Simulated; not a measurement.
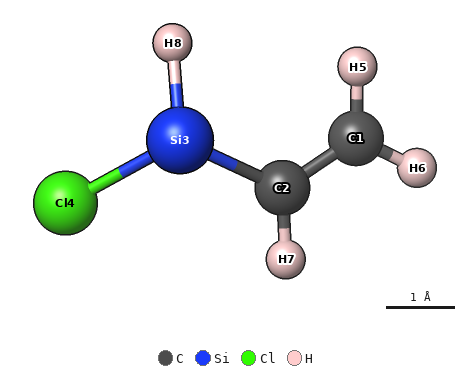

Figure 1. The structure (ball-and-stick view, seen at a tilt; atoms are numbered from 1 in the order of the input). Bond lengths as drawn: Cl–Si 2.08 Å, C–C 1.35 Å, C–H 1.08 Å, C–Si 1.85 Å and H–Si 1.47 Å.

# Run report: C2H4ClSi, frequency calculation

System: C2H4ClSi, multiplicity 2, SMILES C=C[SiH]Cl.
Method: HF/6-31G*, UHF.

The geometry was optimised with HF/6-31G*. Figures and captions count atoms from 1; the log counts them from 0 in places.

**The input**
```yaml
crystal:
  periodic: [false, false, false]
  atoms:
    - {symbol: C, position_ang: [0.660813, 1.050146, -0.661213]}
    - {symbol: C, position_ang: [0.613348, -0.070671, 0.083698]}
    - {symbol: Si, position_ang: [-0.921908, -0.638881, 0.940800]}
    - {symbol: Cl, position_ang: [-1.020641, -2.711984, 0.998016]}
    - {symbol: H, position_ang: [-0.217593, 1.636476, -0.871440]}
    - {symbol: H, position_ang: [1.580409, 1.410777, -1.089008]}
    - {symbol: H, position_ang: [1.532845, -0.605626, 0.263054]}
    - {symbol: H, position_ang: [-2.134973, -0.127437, 0.280194]}
basis:
  gaussian:
    orbitals: "6-31G*"
magnetization:
  spin_polarized: true
  initial_magnetization: 1
hamiltonian:
  xc: hf
phonons:
  temperatures: {t_min: 298.15, t_max: 298.15, t_step: 1}
```

Run on 1 thread of Intel Xeon (Granite Rapids), 16 GiB of memory available, shared host.

Launch command:
```bash
dft run run.yaml --threads 1 --pin off --max-ram 3480MiB --events-out events.jsonl --progress --plain --runs-dir runs
```

**What the program printed**
```
Functional definition: HF
  name "HF"
  exchange = exact_x
  correlation = 0
827 factors; integrals over basis functions are off by at most 4.3e-4 eV
mean field evaluation 1: about -22486.5079 eV, gradient 1.7e1 eV
mean field evaluation 2: about -22486.5722 eV, gradient 1.7e1 eV
mean field evaluation 4: about -22488.8510 eV, gradient 2.4e0 eV
mean field evaluation 8: about -22488.9541 eV, gradient 4.8e-1 eV
mean field evaluation 16: about -22489.0000 eV, gradient 2.5e-3 eV
mean field -22489.00000103 eV, -826.4555064463 hartree, gradient 6.3e-5 eV, S^2 0.912483; 0 other end points of the search recorded, 0 dependent functions left out
the calculation of the forces begins
reference -22489.00000103 eV, -826.4555064463 hartree; 24, 23 occupied and 52, 53 virtual orbitals, 827 factors
these checks for a lower state are left out or cut short: stability, starts, cluster_reference, orbital_swaps, neighbouring_geometries, increment
827 factors; integrals over basis functions are off by at most 4.3e-4 eV
mean field -22488.99979234 eV, -826.4554987771 hartree, gradient 2.4e-6 eV, S^2 0.912788; 0 other end points of the search recorded, 0 dependent functions left out
[... from here on the field's lines of each further geometry are left out, up to the last ...]
the calculation of the forces begins
reference -22488.99998609 eV, -826.4555058973 hartree; 24, 23 occupied and 52, 53 virtual orbitals, 827 factors
these checks for a lower state are left out or cut short: stability, starts, cluster_reference, orbital_swaps, neighbouring_geometries, increment
827 factors; integrals over basis functions are off by at most 4.3e-4 eV
mean field -22488.99998352 eV, -826.4555058027 hartree, gradient 1.6e-6 eV, S^2 0.912444; 0 other end points of the search recorded, 0 dependent functions left out
the calculation of the forces begins
reference -22488.99998352 eV, -826.4555058027 hartree; 24, 23 occupied and 52, 53 virtual orbitals, 827 factors
Total energy: -22489.00000103 eV, -826.4555064463 hartree
Atom 0 at     0.660813     1.050146    -0.661213 Å, force     0.001005    -0.001188     0.000536 eV/Å
Atom 1 at     0.613348    -0.070671     0.083698 Å, force    -0.001248    -0.000105     0.000213 eV/Å
Atom 2 at    -0.921908    -0.638881     0.940800 Å, force    -0.000698    -0.000961    -0.000538 eV/Å
Atom 3 at    -1.020641    -2.711984     0.998016 Å, force    -0.000081     0.001015     0.000065 eV/Å
Atom 4 at    -0.217593     1.636476    -0.871440 Å, force    -0.000118     0.000368    -0.000069 eV/Å
Atom 5 at     1.580409     1.410777    -1.089008 Å, force     0.000124     0.000098    -0.000157 eV/Å
Atom 6 at     1.532845    -0.605626     0.263054 Å, force     0.000648     0.001070    -0.000559 eV/Å
Atom 7 at    -2.134973    -0.127437     0.280194 Å, force     0.000367    -0.000298     0.000510 eV/Å
Dipole moment:     0.174354     0.535192    -0.113420 e Å
Vibrations: 92.20 164.90 317.86 502.02 569.62 707.73 758.99 827.93 1032.93 1067.78 1105.41 1345.35 1467.29 1671.77 2384.14 3315.72 3328.86 3399.50 cm⁻¹, zero-point energy 1.491530 eV
```

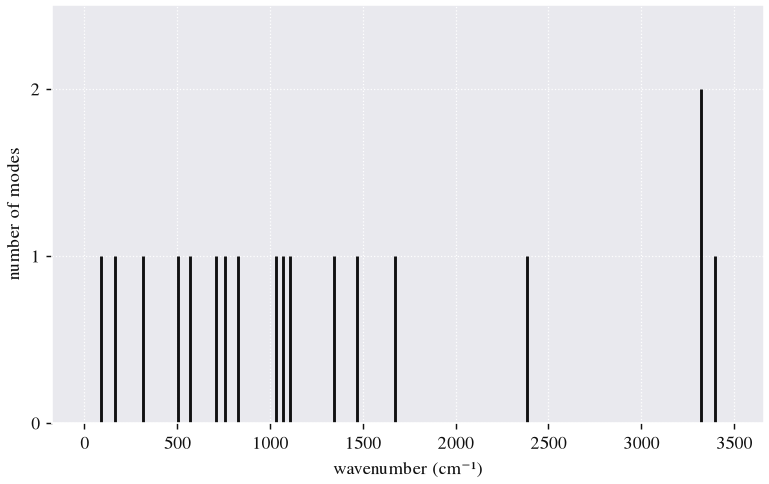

Figure 2. Harmonic vibrational wavenumbers from the force constants; neighbouring modes closer than 15 cm⁻¹ are counted in one stick. 18 modes from 92 to 3400 cm⁻¹, none imaginary.

**Summary**

| quantity | value |
| --- | --- |
| outcome | converged |
| total energy | −826.455506 hartree |
| basis functions | 76 |
| largest force | 0.002 eV/Å |
| ⟨S²⟩ | 0.912 |
| zero-point energy | 0.054813 hartree |
| dipole moment | 2.76 D |
| wavenumbers, lowest and highest | 92 and 3400 cm⁻¹ |
| wall time | 43 s |
| peak memory | 0.18 GiB |

**Remarks**

⟨S²⟩ is 0.91 against 0.75 for a pure state: the solution is spin-contaminated.
